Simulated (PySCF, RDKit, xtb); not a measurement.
# CH4BO−: from the formula to a structure, part 2 of 4

Only the formula CH4BO− is given (charge -1). Aim: find the structure of lowest free energy at 1000 K, then its properties.

xtb, the unnamed code and PySCF; isolated molecules. The steps go on from the part before.

## Step 5: Relaxing the best candidates

3 candidates are relaxed at PBE0-D3(BJ)/def2-SVPD (chosen among the lowest in one piece). The first, c756a:

Input file run.py:

```python
from pyscf import gto, dft
from pyscf.geomopt.geometric_solver import kernel as optimise

mol = gto.Mole()
mol.atom = [
    ('C', (1.070018, 0.274876, 0.432679)),
    ('B', (1.172811, 1.352430, -0.841401)),
    ('O', (0.656794, 1.193240, -1.984853)),
    ('H', (1.655832, 0.589772, 1.301481)),
    ('H', (0.034111, 0.159558, 0.762566)),
    ('H', (1.421746, -0.718143, 0.140477)),
    ('H', (1.850561, 2.380377, -0.505065)),
]
mol.spin = 0
mol.max_memory = 3720
mol.charge = -1
mol.basis = 'def2-svpd'
mol.verbose = 3
mol.build()

calc0 = dft.RKS(mol)
calc0.xc = 'pbe0'
calc0 = calc0.density_fit(auxbasis='def2-universal-jkfit')
calc0.conv_tol = 1e-09
calc0.disp = 'd3bj'
calc0.max_cycle = 100
calc0.grids.level = 3
converged, mol_eq = optimise(calc0, maxsteps=120, convergence_set='GAU_TIGHT')
print('converged:', converged)
print(mol_eq.tostring())

calc0.reset(mol_eq)
mol = mol_eq
calc0.kernel()
if not calc0.converged:
    calc0 = calc0.newton().run(calc0.mo_coeff, calc0.mo_occ)
e_tot = calc0.e_tot
print('E(%s) = %.9f' % ('PBE0', e_tot))
```

The run is started by

```
$ OMP_NUM_THREADS=2 python run.py
```

Output:

```text
#|     Arguments passed to driver run_optimizer():      |#
convergence_set           GAU_TIGHT
maxiter                   120
----------------------------------------------------------
Custom engine selected.
Bonds will be generated from interatomic distances less than 1.20 times sum of covalent radii
21 internal coordinates being used (instead of 21 Cartesians)
Internal coordinate system (atoms numbered from 1):
Distance 1-2
Distance 1-4
Distance 1-5
Distance 1-6
Distance 2-3
Distance 2-7
Angle 2-1-4
Angle 2-1-5
Angle 2-1-6
Angle 4-1-5
Angle 4-1-6
Angle 5-1-6
Angle 1-2-7
Angle 3-2-7
Out-of-Plane 2-1-3-7
Dihedral 4-1-2-3
Dihedral 4-1-2-7
Dihedral 5-1-2-3
Dihedral 5-1-2-7
Dihedral 6-1-2-3
Dihedral 6-1-2-7
Translation-X 1-7
Translation-Y 1-7
Translation-Z 1-7
Rotation-A 1-7
Rotation-B 1-7
Rotation-C 1-7
> ===== Optimization Info: ====
> Job type: Energy minimization
> Maximum number of optimization cycles: 120
> Initial / maximum trust radius (Angstrom): 0.100 / 0.300
> Convergence Criteria:
> Will converge when all 5 criteria are reached:
>  |Delta-E| < 1.00e-06
>  RMS-Grad  < 1.00e-05
>  Max-Grad  < 1.50e-05
>  RMS-Disp  < 4.00e-05
>  Max-Disp  < 6.00e-05
> === End Optimization Info ===

Geometry optimization cycle 1
Cartesian coordinates (Angstrom)
 Atom        New coordinates             dX        dY        dZ
   C   1.070018   0.274876   0.432679    0.000000  0.000000  0.000000
   B   1.172811   1.352430  -0.841401    0.000000  0.000000  0.000000
   O   0.656794   1.193240  -1.984853    0.000000  0.000000  0.000000
   H   1.655832   0.589772   1.301481    0.000000  0.000000  0.000000
   H   0.034111   0.159558   0.762566    0.000000  0.000000  0.000000
   H   1.421746  -0.718143   0.140477   -0.000000  0.000000  0.000000
   H   1.850561   2.380377  -0.505065    0.000000  0.000000  0.000000

WARN: Mole.unit (angstrom) is changed to Bohr

converged SCF energy = -140.388723939602
--------------- DFRKS_Scanner gradients ---------------
         x                y                z
0 C    -0.0023011770    -0.0107388242     0.0115840589
1 B    -0.0098513270     0.0024192105    -0.0296975996
2 O     0.0101557660     0.0041637419     0.0211619576
3 H    -0.0040881354    -0.0025071012    -0.0059320954
4 H     0.0081655446     0.0009620397    -0.0013804674
5 H    -0.0016968118     0.0073990034     0.0032835867
6 H    -0.0004236432    -0.0017135933     0.0008525414
----------------------------------------------
cycle 1: E = -140.38872394  dE = -140.389  norm(grad) = 0.0448097
Step    0 : Gradient = 1.694e-02/3.138e-02 (rms/max) Energy = -140.3887239396
Hessian Eigenvalues: 2.30000e-02 2.74756e-02 5.00000e-02 ... 3.44381e-01 3.44405e-01 7.80829e-01

Geometry optimization cycle 2
Cartesian coordinates (Angstrom)
 Atom        New coordinates             dX        dY        dZ
   C   1.073894   0.283757   0.426641    0.003876  0.008881 -0.006038
   B   1.187739   1.360508  -0.815016    0.014928  0.008078  0.026385
   O   0.644170   1.147300  -1.954874   -0.012624 -0.045940  0.029979
   H   1.660326   0.584235   1.314762    0.004494 -0.005537  0.013281
   H   0.019837   0.169636   0.741382   -0.014274  0.010078 -0.021184
   H   1.419170  -0.717865   0.110035   -0.002576  0.000278 -0.030442
   H   1.859683   2.405689  -0.507562    0.009122  0.025312 -0.002497
converged SCF energy = -140.389676111461
--------------- DFRKS_Scanner gradients ---------------
         x                y                z
0 C    -0.0028005433    -0.0040012636    -0.0003183452
1 B    -0.0000069364     0.0055874134    -0.0084819187
2 O     0.0012101684    -0.0028107110     0.0075246153
3 H     0.0001637163     0.0011289565    -0.0013414312
4 H    -0.0001948888    -0.0001270444     0.0004823881
5 H     0.0005029359    -0.0005320061     0.0004218717
6 H     0.0010950622     0.0006871523     0.0016633354
----------------------------------------------
cycle 2: E = -140.389676111  dE = -0.000952172  norm(grad) = 0.0142
Step    1 : Displace = 3.142e-02/5.667e-02 (rms/max) Trust = 1.000e-01 (=) Grad = 5.367e-03/1.016e-02 (rms/max) E (change) = -140.3896761115 (-9.522e-04) Quality = 0.908
Hessian Eigenvalues: 2.29628e-02 2.74761e-02 4.99674e-02 ... 3.44383e-01 4.09032e-01 6.62773e-01

Geometry optimization cycle 3
Cartesian coordinates (Angstrom)
 Atom        New coordinates             dX        dY        dZ
   C   1.081049   0.289537   0.433778    0.007155  0.005780  0.007137
   B   1.175864   1.337147  -0.812171   -0.011875 -0.023361  0.002845
   O   0.654250   1.184405  -1.985309    0.010081  0.037105 -0.030436
   H   1.670806   0.589824   1.328221    0.010479  0.005589  0.013459
   H   0.020509   0.175091   0.747168    0.000671  0.005455  0.005786
   H   1.421308  -0.718374   0.112488    0.002137 -0.000508  0.002453
   H   1.844568   2.380780  -0.500735   -0.015115 -0.024909  0.006827
converged SCF energy = -140.389647172379
--------------- DFRKS_Scanner gradients ---------------
         x                y                z
0 C     0.0017210064     0.0046906817    -0.0017085660
1 B    -0.0002825259    -0.0051961241     0.0064245490
2 O    -0.0018040103     0.0024360262    -0.0079262237
3 H     0.0025250415     0.0013390561     0.0039988330
4 H    -0.0034913130     0.0001325049     0.0004833196
5 H     0.0014069164    -0.0026546196    -0.0017403149
[... 16 lines left out ...]
converged SCF energy = -140.389965419954
[... 24 lines left out ...]
converged SCF energy = -140.389982806163
[... 24 lines left out ...]
converged SCF energy = -140.389985629648
[... 24 lines left out ...]
converged SCF energy = -140.389994226305
[... 24 lines left out ...]
converged SCF energy = -140.390012021978
[... 24 lines left out ...]
converged SCF energy = -140.390086300298
[... 24 lines left out ...]
converged SCF energy = -140.390199955793
[... 24 lines left out ...]
converged SCF energy = -140.390393677006
[... 24 lines left out ...]
converged SCF energy = -140.390914507333
[... 24 lines left out ...]
converged SCF energy = -140.391131527956
[... 24 lines left out ...]
converged SCF energy = -140.391214931269
[... 24 lines left out ...]
converged SCF energy = -140.391237309968
[... 24 lines left out ...]
converged SCF energy = -140.391243122456
[... 24 lines left out ...]
converged SCF energy = -140.391244103246
[... 24 lines left out ...]
converged SCF energy = -140.391244202684
[... 24 lines left out ...]
converged SCF energy = -140.391244214018
[... 24 lines left out ...]
converged SCF energy = -140.391244199308
[... 25 lines left out ...]
converged SCF energy = -140.391244200185
[... 24 lines left out ...]
converged SCF energy = -140.39124423845
[... 24 lines left out ...]
converged SCF energy = -140.39124427605
[... 24 lines left out ...]
converged SCF energy = -140.391244306026
[... 24 lines left out ...]
converged SCF energy = -140.3912443299
[... 24 lines left out ...]
converged SCF energy = -140.391244348841
[... 24 lines left out ...]
converged SCF energy = -140.391244406665
[... 24 lines left out ...]
converged SCF energy = -140.391244569978
[... 24 lines left out ...]
converged SCF energy = -140.391245086316
[... 24 lines left out ...]
converged SCF energy = -140.391246392206
[... 24 lines left out ...]
converged SCF energy = -140.391246405397
[... 24 lines left out ...]
converged SCF energy = -140.391246524198
[... 24 lines left out ...]
converged SCF energy = -140.391246559645
[... 24 lines left out ...]
converged SCF energy = -140.391246666148
[... 24 lines left out ...]
converged SCF energy = -140.391246679026
[... 24 lines left out ...]
converged SCF energy = -140.391246690659
[... 24 lines left out ...]
converged SCF energy = -140.391246690221
[... 6 lines left out ...]
4 H     0.0000055947     0.0000063311    -0.0000074645
5 H    -0.0000001645     0.0000028314    -0.0000049734
6 H    -0.0000018077     0.0000091865    -0.0000098063
----------------------------------------------
cycle 37: E = -140.39124669  dE = 4.38547e-10  norm(grad) = 3.3235e-05
Step   36 : Displace = 1.714e-04/2.390e-04 (rms/max) Trust = 2.800e-03 (+) Grad = 9.957e-06/1.753e-05 (rms/max) E (change) = -140.3912466902 (+4.385e-10) Quality = -0.052
Hessian Eigenvalues: 9.37857e-05 6.33398e-04 2.88693e-03 ... 3.97966e-01 6.36928e-01 7.91555e-01

Geometry optimization cycle 38
Cartesian coordinates (Angstrom)
 Atom        New coordinates             dX        dY        dZ
   C   1.123220   0.285832   0.636587   -0.000613 -0.000727 -0.000054
   B   1.414359   1.510396  -0.399679    0.001630 -0.000257  0.001141
   O   1.524025   1.402034  -1.677068    0.003682  0.000364  0.001265
   H   1.934967   0.199754   1.384714   -0.001768 -0.001575  0.001093
   H   0.198646   0.470099   1.217286   -0.001362 -0.000544 -0.001324
   H   1.022403  -0.684033   0.118182   -0.000328 -0.000353 -0.000782
   H   1.525159   2.625023   0.218170    0.001108 -0.000616  0.001902
converged SCF energy = -140.391246648178
--------------- DFRKS_Scanner gradients ---------------
         x                y                z
0 C    -0.0000106721    -0.0000260763    -0.0000122342
1 B     0.0000053628     0.0000096554    -0.0000075609
2 O    -0.0000081827    -0.0000126031     0.0000056062
3 H     0.0000000032     0.0000043308    -0.0000157648
4 H     0.0000105352     0.0000092692    -0.0000096535
5 H     0.0000018237     0.0000054896    -0.0000026405
6 H    -0.0000014995     0.0000147412    -0.0000103889
----------------------------------------------
cycle 38: E = -140.391246648  dE = 4.2043e-08  norm(grad) = 4.80127e-05
Step   37 : Displace = 8.927e-05/1.267e-04 (rms/max) Trust = 8.568e-05 (-) Grad = 1.682e-05/3.203e-05 (rms/max) E (change) = -140.3912466482 (+4.204e-08) Quality = -2.329
Not rejecting step - energy change meets convergence criteria
Hessian Eigenvalues: 9.99568e-05 3.25764e-04 1.42615e-03 ... 3.97858e-01 6.47106e-01 8.04019e-01

Geometry optimization cycle 39
Cartesian coordinates (Angstrom)
 Atom        New coordinates             dX        dY        dZ
   C   1.123200   0.285823   0.636547   -0.000020 -0.000009 -0.000040
   B   1.414389   1.510418  -0.399658    0.000030  0.000021  0.000021
   O   1.524109   1.402203  -1.677061    0.000084  0.000168  0.000008
   H   1.934884   0.199713   1.384740   -0.000083 -0.000041  0.000025
   H   0.198571   0.470032   1.217188   -0.000075 -0.000067 -0.000098
   H   1.022413  -0.684026   0.118100    0.000010  0.000007 -0.000083
   H   1.525188   2.624963   0.218308    0.000028 -0.000060  0.000138
converged SCF energy = -140.391246652713
--------------- DFRKS_Scanner gradients ---------------
         x                y                z
0 C    -0.0000047389    -0.0000160466    -0.0000082209
1 B     0.0000027049     0.0000024073    -0.0000034665
2 O    -0.0000060530    -0.0000067287    -0.0000031791
3 H    -0.0000013750     0.0000036021    -0.0000150540
4 H     0.0000085520     0.0000066381    -0.0000081189
5 H     0.0000003944     0.0000074199    -0.0000032986
6 H    -0.0000020439     0.0000076558    -0.0000112756
----------------------------------------------
cycle 39: E = -140.391246653  dE = -4.53528e-09  norm(grad) = 3.38424e-05
Step   38 : Displace = 4.453e-05/7.029e-05 (rms/max) Trust = 4.284e-05 (-) Grad = 1.057e-05/2.003e-05 (rms/max) E (change) = -140.3912466527 (-4.535e-09) Quality = 0.954
Hessian Eigenvalues: 9.99445e-05 3.11614e-04 1.30345e-03 ... 3.86606e-01 5.30336e-01 7.15010e-01

Geometry optimization cycle 40
Cartesian coordinates (Angstrom)
 Atom        New coordinates             dX        dY        dZ
   C   1.123160   0.285806   0.636477   -0.000039 -0.000018 -0.000070
   B   1.414443   1.510478  -0.399617    0.000054  0.000060  0.000040
   O   1.524234   1.402448  -1.677033    0.000125  0.000245  0.000027
   H   1.934741   0.199619   1.384788   -0.000143 -0.000094  0.000048
   H   0.198432   0.469913   1.217014   -0.000139 -0.000120 -0.000174
   H   1.022435  -0.684017   0.117937    0.000022  0.000010 -0.000162
   H   1.525259   2.624909   0.218524    0.000071 -0.000054  0.000216
converged SCF energy = -140.391246653974
--------------- DFRKS_Scanner gradients ---------------
         x                y                z
0 C     0.0000010340    -0.0000002660    -0.0000043575
1 B    -0.0000002144    -0.0000004632    -0.0000062553
2 O    -0.0000036276    -0.0000018968    -0.0000108230
3 H     0.0000022591     0.0000009090    -0.0000093707
4 H     0.0000022367     0.0000035702    -0.0000043427
5 H    -0.0000019534     0.0000023875    -0.0000069951
6 H    -0.0000021970     0.0000008900    -0.0000104316
----------------------------------------------
cycle 40: E = -140.391246654  dE = -1.26084e-09  norm(grad) = 2.22855e-05
Step   39 : Displace = 6.039e-05/8.675e-05 (rms/max) Trust = 6.059e-05 (+) Grad = 3.116e-06/4.233e-06 (rms/max) E (change) = -140.3912466540 (-1.261e-09) Quality = 0.216
Hessian Eigenvalues: 9.98838e-05 3.02226e-04 1.26866e-03 ... 3.89155e-01 5.68127e-01 7.38110e-01

Geometry optimization cycle 41
Cartesian coordinates (Angstrom)
 Atom        New coordinates             dX        dY        dZ
   C   1.123135   0.285790   0.636437   -0.000025 -0.000016 -0.000040
   B   1.414477   1.510514  -0.399578    0.000034  0.000036  0.000039
   O   1.524297   1.402549  -1.676996    0.000063  0.000101  0.000037
   H   1.934660   0.199563   1.384804   -0.000081 -0.000056  0.000016
   H   0.198362   0.469857   1.216916   -0.000070 -0.000056 -0.000098
   H   1.022447  -0.684008   0.117842    0.000011  0.000008 -0.000095
   H   1.525306   2.624905   0.218633    0.000048 -0.000005  0.000109
converged SCF energy = -140.391246651881
--------------- DFRKS_Scanner gradients ---------------
         x                y                z
0 C     0.0000019695     0.0000018020    -0.0000041862
1 B    -0.0000004347    -0.0000011039    -0.0000085505
2 O    -0.0000037144    -0.0000021742    -0.0000094524
3 H     0.0000016503     0.0000007002    -0.0000096015
4 H     0.0000023421     0.0000029915    -0.0000044050
5 H    -0.0000021979     0.0000015960    -0.0000068074
6 H    -0.0000020343     0.0000013890    -0.0000095537
----------------------------------------------
cycle 41: E = -140.391246652  dE = 2.09232e-09  norm(grad) = 2.20758e-05
Step   40 : Displace = 2.538e-05/3.553e-05 (rms/max) Trust = 3.019e-05 (-) Grad = 2.556e-06/3.933e-06 (rms/max) E (change) = -140.3912466519 (+2.092e-09) Quality = -0.969
Hessian Eigenvalues: 9.98838e-05 3.02226e-04 1.26866e-03 ... 3.89155e-01 5.68127e-01 7.38110e-01
Converged! =D

converged: True
C           1.12313542        0.28578994        0.63643687
B           1.41447706        1.51051351       -0.39957836
O           1.52429674        1.40254890       -1.67699639
H           1.93466006        0.19956294        1.38480356
H           0.19836186        0.46985696        1.21691580
H           1.02244689       -0.68400821        0.11784205
H           1.52530640        2.62490454        0.21863305
converged SCF energy = -140.391246651979
E(PBE0) = -140.391246652
```

It took 1.7 min on 2 threads of Arm Neoverse V2, shared host; peak memory 0.9 GiB.

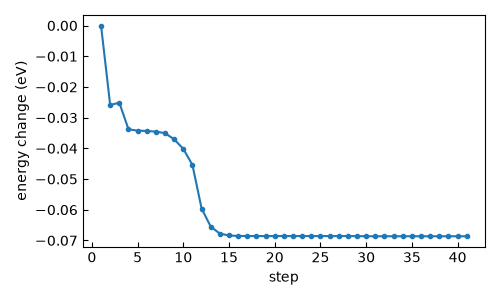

Energy along the run, all evaluated steps.

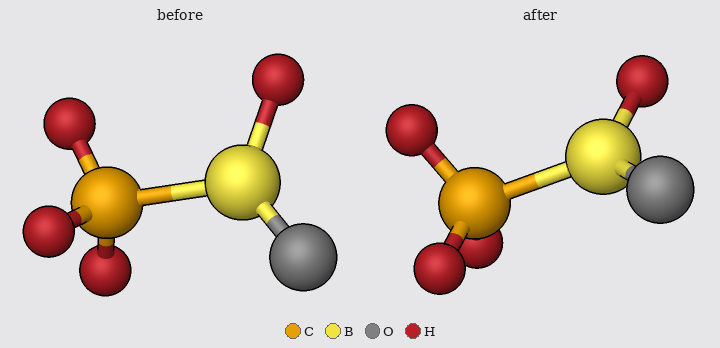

Before and after, at one scale.

After the run. Bond lengths: C1–B2 1.630 Å, B2–O3 1.287 Å, C1–H4 1.107 Å, C1–H5 1.107 Å, C1–H6 1.104 Å, B2–H7 1.279 Å. Angles: C1–B2–O3 125.7°, C1–B2–H7 111.3°, O3–B2–H7 123.1°, B2–C1–H4 110.9°, B2–C1–H5 110.9°, B2–C1–H6 112.2°, H4–C1–H5 105.7°, H4–C1–H6 108.4°, H5–C1–H6 108.4°.

## Step 6: The relaxed candidates

| label | spin | r2SCAN-D4/def2-SVPD (kcal/mol) | PBE0-D3(BJ)/def2-SVPD, relaxed (kcal/mol) | time |
| --- | --- | --- | --- | --- |
| c756a | singlet | 0.0 | 0.0 | 1.7 min |
| c608 | singlet | 18.5 | 18.8 | 92 s |
| c251a | singlet | 31.6 | 32.4 | 62 s |

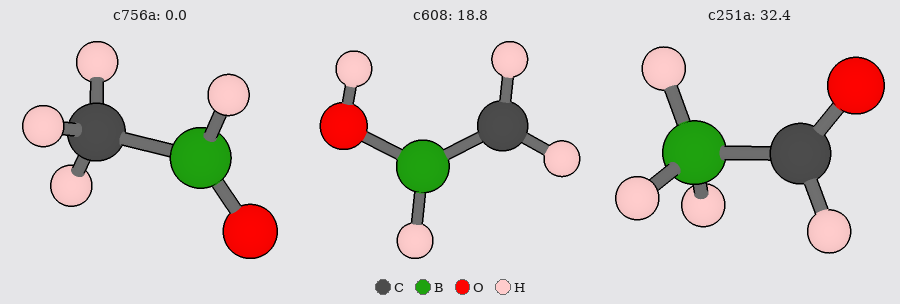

The relaxed structures, with energies at PBE0-D3(BJ)/def2-SVPD in kcal/mol.

(Part 2 of 4 ends here.)
